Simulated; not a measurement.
**Band-structure calculation of Sn3SbSe**

The run: band-structure calculation of Sn3SbSe (P4/mmm, 5 atoms in the cell). Method and program: DFT PBE, scalar-relativistic, plane waves, PAW, no spin polarisation.

The structure was made by a generator, so it may or may not be a known phase. Figures and captions count atoms from 1; the log counts them from 0 in places.

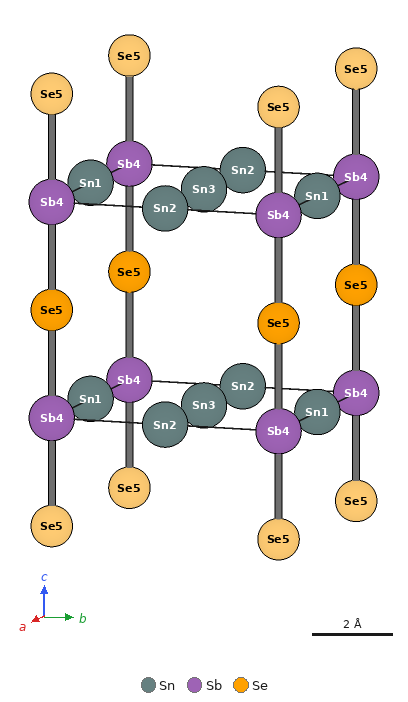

The input geometry (ball-and-stick view of the cell of the calculation, seen slightly off an axis; neighbours outside the cell are drawn fainter; atoms are numbered from 1 in the order of the input).

### The input
```yaml
crystal:
  lattice:
    - [6.0056577916, 0.0, 0.0]
    - [0.0, 6.0056577916, 0.0]
    - [0.0, 0.0, 5.4934754528]
  atoms:
    - { symbol: Sn, position: [0.5, 0.0, 0.0] }
    - { symbol: Sn, position: [0.0, 0.5, 0.0] }
    - { symbol: Sn, position: [0.5, 0.5, 0.0] }
    - { symbol: Sb, position: [0.0, 0.0, 0.0] }
    - { symbol: Se, position: [0.0, 0.0, 0.5] }
basis:
  ecutwfc: 420
kpoints:
  mp_grid: { grid: [6, 6, 8] }
  band_path:
    path:
      - [[0.0, 0.0, 0.0], [0.0, 0.5, 0.0], [0.5, 0.5, 0.0], [0.0, 0.0, 0.0], [0.0, 0.0, 0.5], [0.0, 0.5, 0.5], [0.5, 0.5, 0.5], [0.0, 0.0, 0.5]]
      - [[0.0, 0.5, 0.0], [0.0, 0.5, 0.5]]
      - [[0.5, 0.5, 0.0], [0.5, 0.5, 0.5]]
    npoints: 14
hamiltonian:
  xc: pbe
scf:
  occupations: { method: gaussian, width: 0.1 }
  n_extra_bands: 12
output:
  forces: true
  stress: true
  eigenvalues: true
  populations: true
  dos: { projected: true, de: 0.02, nscf_kmesh: { grid: [8, 8, 10] } }
  bader: true
  write_density: true
  write_potential: true
  elf: true
  volumetric_format: npy
```

Run on 1 thread of Arm Neoverse V2, 24 GiB of memory available, shared host.

Run as:
```bash
dft run input.yaml --threads 1 --pin off --max-ram 2560MiB --backend cpu --events-out ev --progress --plain --runs-dir out
```

### Output
```
scf.n_extra_bands = 12 over 37 filled bands (N_el = 73.0): the run solves 49 bands
Engine: dft, aarch64-unknown-linux-gnu
Pseudopotentials: kind: paw
Pseudopotential: Sn, paw, valence charge 14, recommended cutoff 420 eV (normal), Sn.paw
Pseudopotential: Sb, paw, valence charge 15, recommended cutoff 420 eV (normal), Sb.paw
Pseudopotential: Se, paw, valence charge 16, recommended cutoff 420 eV (normal), Se.paw
Functional definition: PBE
  parameter kappa = 0.804
  parameter beta = 0.06672455060314922
  exchange = pbe_x(kappa = kappa, mu = beta*pi^2/3)
  correlation = pbe_c(beta = beta)
Crystal: 5 atoms, lattice volume = 198.138 Å³
Basis set: ecut = 420 eV, 3815 PW (Γ), exchange–correlation on 90×90×80 points (8 copies of the dense FFT grid, shifted against one another)
Bands: 49, of which v1, the nominal top of the filled ones, is band 37 counted from 1 (36 counted from 0)
Symmetry: 16 space group operations
Space group: P4/mmm (ITA 123), of the structure as read, at distance tolerance 5.8e-5 Å
k-points: 50 of 288
Non-local potential: Sn, projectors of the file, l = 0: 2, l = 1: 2, l = 2: 2, l = 3: 2
Non-local potential: Sb, projectors of the file, l = 0: 2, l = 1: 2, l = 2: 2, l = 3: 2
Non-local potential: Se, projectors of the file, l = 0: 2, l = 1: 2, l = 2: 3, l = 3: 1
PAW form: soft (Blöchl's): semilocal exchange-correlation on the pseudo side does not see the compensation charge
PAW one-centre angular grid: Sn, 590 points (default); XC on 64 Gauss nodes
PAW one-centre angular grid: Sb, 590 points (default); XC on 64 Gauss nodes
PAW one-centre angular grid: Se, 590 points (default); XC on 64 Gauss nodes
Initial density: superposition of atomic densities (neutral atoms: chi_scale 0, normalization atom), corrected by the library's trained network
Initial wavefunctions: pseudopotential atomic-orbital guess
Functional: x = pbe(κ = 0.804, μ = 0.2195149727645171), c = pbe(β = 0.06672455060314922)
SCF iter   1: F=—  HF=-30024.288097 eV  |F-HF|=—  |Δ(HF+E_count)|=         —  Δρ=3.66e-3  dr2=1.03e-1  ethr=1.77e-3  ⟨swp⟩=8.4  Hψ=11135  notcnv=0  defer=50
preconditioner: auto → LDOS  [metal: Δε(μ)=0.031 eV  Ē_g=8.786 eV  σ=0.100 eV  W_gap=0.17  n_scr=32 (ndim 8)  ℏωp=12.7 eV  f_vac=0.192  D(μ)=5.55/eV (n_scr^D=30)  β→1.0]
SCF iter   2: F=—  HF=-30024.269429 eV  |F-HF|=—  |Δ(HF+E_count)|=   1.87e-2  Δρ=1.29e-3  dr2=6.45e-3  ethr=1.41e-4  ⟨swp⟩=2.0  Hψ=3269  notcnv=0  defer=233
SCF iter   3: F=—  HF=-30024.269177 eV  |F-HF|=—  |Δ(HF+E_count)|=   2.52e-4  Δρ=8.51e-4  dr2=1.27e-3  ethr=8.84e-6  ⟨swp⟩=2.0  Hψ=3979  notcnv=0  defer=233
SCF iter   4: F=—  HF=-30024.268506 eV  |F-HF|=—  |Δ(HF+E_count)|=   6.71e-4  Δρ=1.26e-4  dr2=7.46e-5  ethr=1.74e-6  ⟨swp⟩=2.0  Hψ=3974  notcnv=0  defer=233
SCF iter   5: F=—  HF=-30024.268503 eV  |F-HF|=—  |Δ(HF+E_count)|=   3.22e-6  Δρ=4.86e-5  dr2=1.24e-5  ethr=1.02e-7  ⟨swp⟩=2.0  Hψ=2744  notcnv=0  defer=233
SCF iter   6: F=—  HF=-30024.268505 eV  |F-HF|=—  |Δ(HF+E_count)|=   2.64e-6  Δρ=2.21e-5  dr2=2.50e-6  ethr=1.69e-8  ⟨swp⟩=2.0  Hψ=3967  notcnv=0  defer=233
SCF iter   7: F=—  HF=-30024.268505 eV  |F-HF|=—  |Δ(HF+E_count)|=   6.29e-7  Δρ=5.40e-6  dr2=1.26e-7  ethr=3.42e-9  ⟨swp⟩=2.0  Hψ=3976  notcnv=0  defer=233
SCF iter   8: F=-30024.268505 eV  HF=-30024.268505 eV  |F-HF|=2.41e-8  |Δ(HF+E_count)|=   1.33e-8  Δρ=2.16e-6  dr2=3.22e-8  ethr=1.37e-10  ⟨swp⟩=17.1  Hψ=20193  notcnv=0
SCF 1 converged in 8 iterations: F = -30024.268505 eV  dr2 = 3.22e-8
  greatest PAW one-centre occupation: 1.000 electrons in one spin orbital (limit 2), on the Se atom at site 4 (counted from 0), in its partial waves of l = 2
```

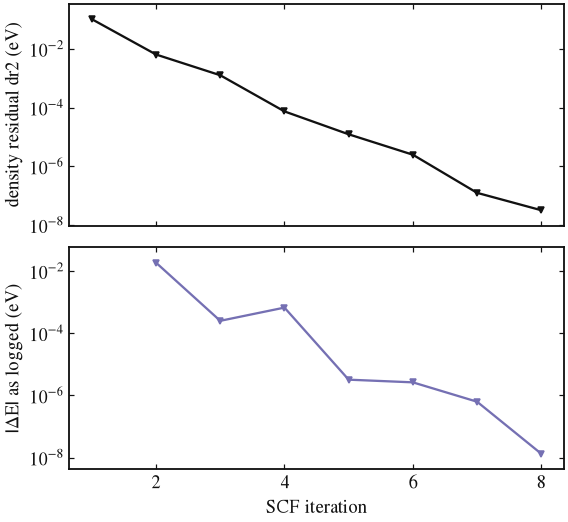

Convergence of the self-consistent field: density residual dr2 and size of the energy change against the SCF iteration. The residual falls at every step.

```
NSCF: frozen V_eff on 129 k-points
NSCF: frozen V_eff on 90 k-points
SCF converged after 8 iterations
Free energy (F): -30024.268505 eV
Harris-Foulkes:  -30024.268505 eV  (|F-HF|=2.41e-8)
Internal energy: -30024.241658 eV  (E = F + TS)
E sigma→0 (E₀):  -30024.255081 eV
Entropy (-TS):   -0.026847 eV (-5.369 meV/atom)
Fermi energy:    5.346197 eV
--- Per-component energies (eV) ---
  E_band       = -1117.385457
  E_kinetic    = 879.972792
  E_local      = -9220.085806  (includes V_loc(G=0)·N_el)
  E_nonlocal   = -330.692406
  E_hartree    = 4684.129729
  E_xc         = -1387.456339
  E_vxc        = -478.130106  (∫ρ·V_xc dr)
  E_paw        = -18892.630422  (= ΣΔE_a)
  E_vpaw       = -1336.707643  (= ΣTr[D̂ρ^β])
  E_aug_tail   = -0.000603  (compensation charges beyond the density's cutoff)
  E_ewald      = -5757.478604
  E_smearing   = -0.026847  (= −TS)
  E_closure    = -0.000000  (closes the sum)
  Σ components = -30024.268505   (vs F -30024.268505, Δ=0.00e0)
--- Forces (eV/Å), atoms counted from 1 ---
  atom   1  Sn     0.00000000    -0.00000000    -0.00000000
  atom   2  Sn    -0.00000000     0.00000000     0.00000000
  atom   3  Sn    -0.00000000    -0.00000000    -0.00000000
  atom   4  Sb    -0.00000000     0.00000000     0.00000000
  atom   5  Se    -0.00000000     0.00000000     0.00000000
  max |Σ_I F_I| component: 1.45e-28 eV/Å
--- Stress (GPa, compression-positive) ---
       -0.007740       0.000000      -0.000000
        0.000000      -0.007740       0.000000
       -0.000000       0.000000      -0.013947
  P = ⅓ Tr σ = -0.0098 GPa (-0.098 kbar)
--- Band table (eV; the first three rows and the last of 50) ---
  k-point 0: bands = ["-41.6002", "-41.5533", "-41.5533", "-41.4295", "-41.4295", "-23.7459", "-23.7087", "-23.7087", "-23.6861", "-23.6667", "-16.2925", "-16.2608", "-16.2076", "-16.2076", "-16.2072", "-16.1989", "-16.1937", "-16.1937", "-16.1526", "-16.0994", "-15.8596", "-15.8596", "-15.8411", "-15.8074", "-15.7303", "-7.1466", "-4.1614", "-1.6147", "-0.8849", "0.6298", "1.1073", "1.1073", "2.4581", "3.7140", "3.7140", "4.9462", "5.1404", "5.1404", "6.7327", "8.7157", "9.0040", "9.2214", "10.1580", "10.1580", "11.4776", "11.7407", "11.7407", "12.0986", "13.5957"]
  k-point 1: bands = ["-41.6002", "-41.5533", "-41.5533", "-41.4295", "-41.4295", "-23.7458", "-23.7088", "-23.7088", "-23.6861", "-23.6667", "-16.2925", "-16.2608", "-16.2076", "-16.2076", "-16.2072", "-16.1989", "-16.1938", "-16.1938", "-16.1526", "-16.0994", "-15.8597", "-15.8597", "-15.8410", "-15.8074", "-15.7303", "-7.0940", "-4.3031", "-1.7649", "-0.8768", "1.0566", "1.1405", "1.1405", "2.5026", "3.7298", "3.7298", "4.7919", "4.9931", "4.9931", "6.6015", "8.5682", "9.2543", "9.3841", "10.3334", "10.3334", "11.3335", "11.7726", "11.7726", "11.8095", "12.9833"]
  k-point 2: bands = ["-41.6002", "-41.5532", "-41.5532", "-41.4295", "-41.4295", "-23.7457", "-23.7088", "-23.7088", "-23.6861", "-23.6667", "-16.2924", "-16.2607", "-16.2077", "-16.2077", "-16.2071", "-16.1988", "-16.1938", "-16.1938", "-16.1526", "-16.0994", "-15.8597", "-15.8597", "-15.8409", "-15.8074", "-15.7303", "-6.9470", "-4.6615", "-1.9681", "-0.8571", "1.2263", "1.2263", "1.8716", "2.7521", "3.7775", "3.7775", "4.5133", "4.6512", "4.6512", "6.3237", "8.1826", "9.3396", "9.8140", "10.3721", "10.6386", "10.6386", "11.8087", "11.8087", "12.6798", "12.8379"]
  k-point 49: bands = ["-41.6001", "-41.5532", "-41.5532", "-41.4295", "-41.4295", "-23.7445", "-23.7088", "-23.7088", "-23.6831", "-23.6664", "-16.2393", "-16.2393", "-16.2100", "-16.2052", "-16.1826", "-16.1782", "-16.1432", "-16.1432", "-16.1112", "-16.1112", "-15.9022", "-15.8752", "-15.8752", "-15.8745", "-15.8401", "-6.6313", "-4.5695", "-2.1972", "-2.1972", "-1.9219", "3.3961", "3.3961", "4.7198", "5.2759", "5.8272", "5.8272", "5.9434", "6.6718", "6.6918", "6.6918", "7.0094", "7.6397", "7.8892", "7.8892", "8.0326", "11.6835", "12.5201", "13.3395", "13.7293"]
--- Löwdin populations: 5 sites ---
  site symbol       q [e]
     0     Sn     13.8323
     1     Sn     13.8323
     2     Sn     13.9827
     3     Sb     14.6397
     4     Se     16.5044
  spilling = 0.002857 (of n_electrons = 73.000000)
--- Bader charges: 5 sites ---
  site symbol  charge [e]  shift [e]
     0     Sn      0.2819     0.0000
     1     Sn      0.2819     0.0000
     2     Sn      0.0088     0.0000
     3     Sb      0.1521     0.0001
     4     Se     -0.7246     0.0001
  estimated error of the sums over rays = 1.8e-4 e
```

### File bader_charges.tsv
```
# site	symbol	x_ang	y_ang	z_ang	partial_charge_e	electrons	volume_ang3	relative_density_drop	shared_charge_e	partial_wave_shift_e
# quadrature_error_electrons = 1.8e-4
0	Sn	3.0028	0.0000	0.0000	0.28187	49.71813	37.15	-	0.28187	0.00000
1	Sn	0.0000	3.0028	0.0000	0.28187	49.71813	37.15	-	0.28187	0.00000
2	Sn	3.0028	3.0028	0.0000	0.00883	49.99117	43.38	-	0.00883	0.00000
3	Sb	0.0000	0.0000	0.0000	0.15207	50.84793	27.68	-	0.15207	0.00009
4	Se	0.0000	0.0000	2.7467	-0.72464	34.72464	46.39	-	-0.72464	0.00009
```

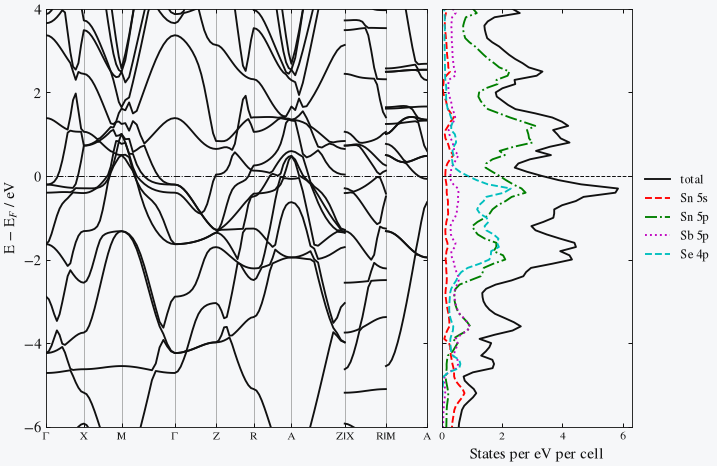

Band structure along Γ–X–M–Γ–Z–R–A–Z|X–R|M–A and density of states (projected on Löwdin-orthogonalised atomic shells), with energies from the Fermi level. Bands cross the Fermi level: a metal at this level of theory.

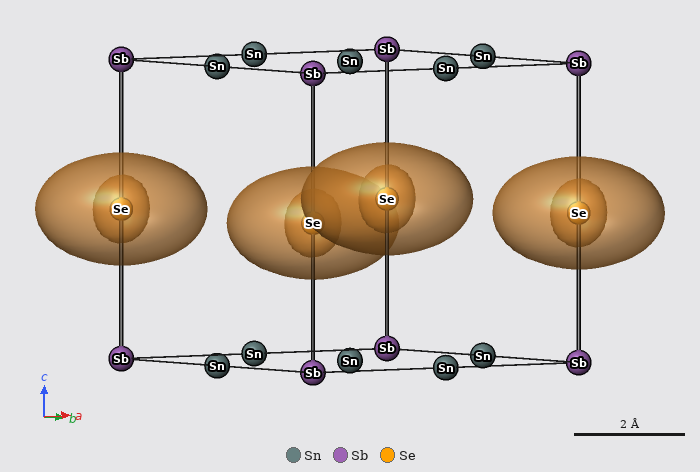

Isosurface of the ELF at 0.65 (orange), seen at an oblique angle. Core shells and regions of very low density are left out. Sticks mark near contacts. The outline is the cell set on symmetry axes. Profiles from the grid: Sb–Se (2.75 Å): the ELF is about 0.45 at the midpoint. Sn–Sn (3.00 Å): the ELF is about 0.55 at the midpoint (no shared electron pair). The fields are those of the smooth PAW valence density.

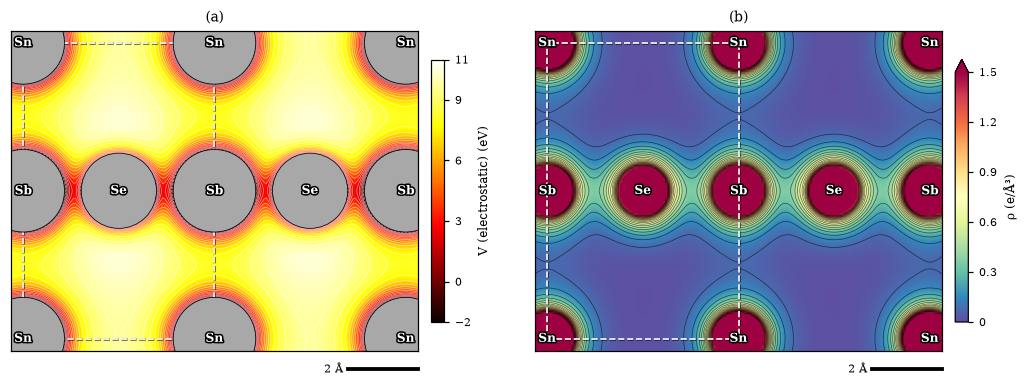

(a) electrostatic potential (local pseudopotential plus Hartree) felt by an electron; (b) valence charge density (pseudo) on the (110) plane of the conventional cell. Grey discs, where drawn, cover atomic cores. Sb–Se (2.75 Å): ρ is about 0.36 e/Å³ halfway. Away from the nuclei the density in this plane falls to 0.005 e/Å³ at its lowest. Outside the cores the potential energy rises away from the atoms and is highest about 2.0 Å from the nearest atoms; outside the discs it spans about 11 eV, and its zero is arbitrary.

### Results in brief

| quantity | value |
| --- | --- |
| outcome | converged |
| space group (tolerance 0.01 Å) | P4/mmm (123) |
| electrons treated | 73 |
| free energy | −30024.2685 eV |
| Fermi energy | 5.346 eV |
| gap on the k-point mesh | none (metallic) |
| pressure | −0.01 GPa |
| largest force (length of the vector) | under 0.001 eV/Å |
| wall time | 2.4 min |
| peak memory | 0.95 GiB |
